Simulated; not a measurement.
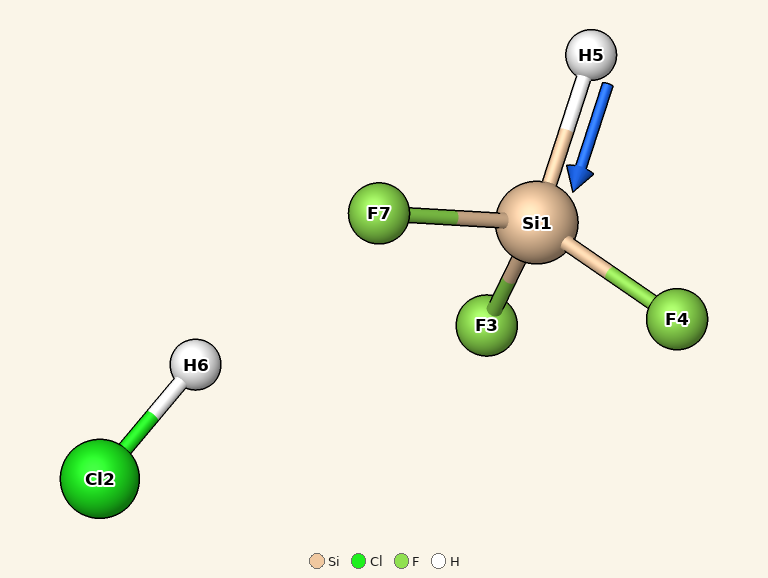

The arrows show one normal mode. Harmonic vibrations computed with RKS PBE0-D4/def2-TZVP at a stationary point of the same level.

> Describe the motion.

Mostly Si–H stretching.

> At what wavenumber does it lie?

2368 cm⁻¹; it is mode 14 of 15 counted from the lowest.

Time and hardware: a run of the PBE0-D4/def2-TZVP vibrational analysis behind this (7 atoms in its input) needed 58 s (wall time) on 4 threads of Arm Neoverse V1. The host was shared with other jobs. The program was a development build.
